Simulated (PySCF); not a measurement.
**HBS (hydrogen boron sulfide) at PBE/def2-TZVPPD**

What is the energy change on altering one bond length of HBS (hydrogen boron sulfide) at PBE/def2-TZVPPD? 

The calculation is run with PySCF 2.14.0.

1 further run of the same task is left out (set aside as unsound or not needed). Runs told in other sessions of the task aren't counted.

### Step 1. Starting point

HBS: 3 atoms, total charge 0, spin state singlet. SMILES: `B=S`. The coordinates come from a GFN2-xTB relaxation.

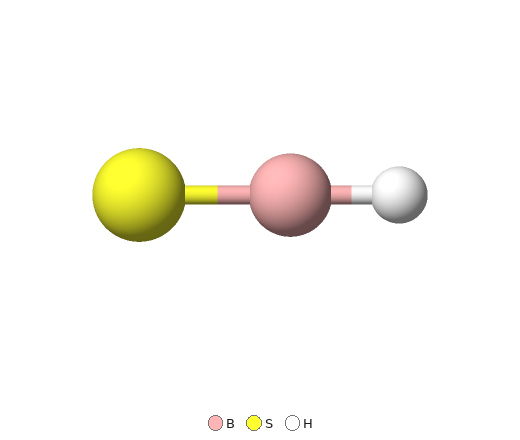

Viewed from a chosen angle; boron pink, sulfur yellow, hydrogen white.

### Step 2. A single-point energy at PBE/def2-TZVPPD

The input, input.xyz:

```xyz
3

B     -0.041030    -0.016100     0.142540
S      0.395320     0.146510    -1.379660
H     -0.354300    -0.130410     1.237110
```

The input, job.py:

```python
# hydrogen boron sulfide
from pyscf import gto, dft

system = gto.M(
    atom='input.xyz',
    charge=0,
    verbose=3,
    max_memory=1860,
    basis='def2-tzvppd',
    spin=0,
)

calc0 = dft.RKS(system)
calc0.xc = 'pbe'
calc0.grids.level = 5
calc0.conv_tol = 1e-10
calc0.kernel()
if not calc0.converged:
    calc0 = calc0.newton().run(calc0.mo_coeff, calc0.mo_occ)

energy = calc0.e_tot
print('E = %.10f Eh' % energy)
```

Command:

```sh
$ OMP_NUM_THREADS=1 python job.py
```

The program printed:

```text
converged SCF energy = -423.45496188833
E = -423.4549618883 Eh
```

Run time: 7.8 s. Hardware: 1 thread of Arm Neoverse V1, shared host; peak memory 0.51 GiB.

### Step 3. The distorted shape at the same level

The input, input.py:

```python
from pyscf import gto, dft

system = gto.Mole()
system.atom = '''
B      0.011276     0.001982    -0.040945
S      0.835858     0.309271    -2.917486
H     -0.669530    -0.246439     2.337799
'''
system.unit = 'bohr'
system.max_memory = 1860
system.basis = 'def2-tzvppd'
system.verbose = 3
system.spin = 0
system.build()

calc0 = dft.RKS(system)
calc0.xc = 'pbe'
calc0.conv_tol = 1e-10
calc0.grids.level = 5
calc0.kernel()
if not calc0.converged:
    calc0 = calc0.newton().run(calc0.mo_coeff, calc0.mo_occ)

e_final = calc0.e_tot
print('Final energy', e_final)
```

Command:

```sh
$ OMP_NUM_THREADS=1 python input.py
```

The program printed:

```text
converged SCF energy = -423.448624348708
Final energy -423.4486243487076
```

It took 7.8 s on 1 thread of Arm Neoverse V1, shared host; peak memory 0.51 GiB.

### Step 4. Outcome

Level: PBE/def2-TZVPPD.

| quantity | value |
| --- | --- |
| first shape: total energy | -423.45496 Eh |
| first shape: dipole moment | 1.22 D |
| first shape: HOMO energy | -7.44 eV |
| first shape: LUMO energy | -2.15 eV |
| first shape: HOMO–LUMO gap | 5.29 eV |
| distorted shape: total energy | -423.44862 Eh |
| distorted shape: dipole moment | 1.16 D |
| distorted shape: HOMO energy | -7.47 eV |
| distorted shape: LUMO energy | -2.16 eV |
| distorted shape: HOMO–LUMO gap | 5.31 eV |
| energy change with the B1–H3 bond stretched from 1.144 to 1.316 Å | 0.172 eV |

What this shows: With the B1–H3 bond stretched from 1.144 to 1.316 Å the energy rises by 0.17 eV (16.6 kJ/mol). The first shape isn't relaxed at this level, so the change isn't measured from a minimum. Mulliken charges (first shape) run from -0.23 on S2 to +0.12 on B1; in a basis this large or diffuse they mean little. Mulliken charges (distorted shape) run from -0.24 on S2 to +0.19 on B1; in a basis this large or diffuse they mean little.
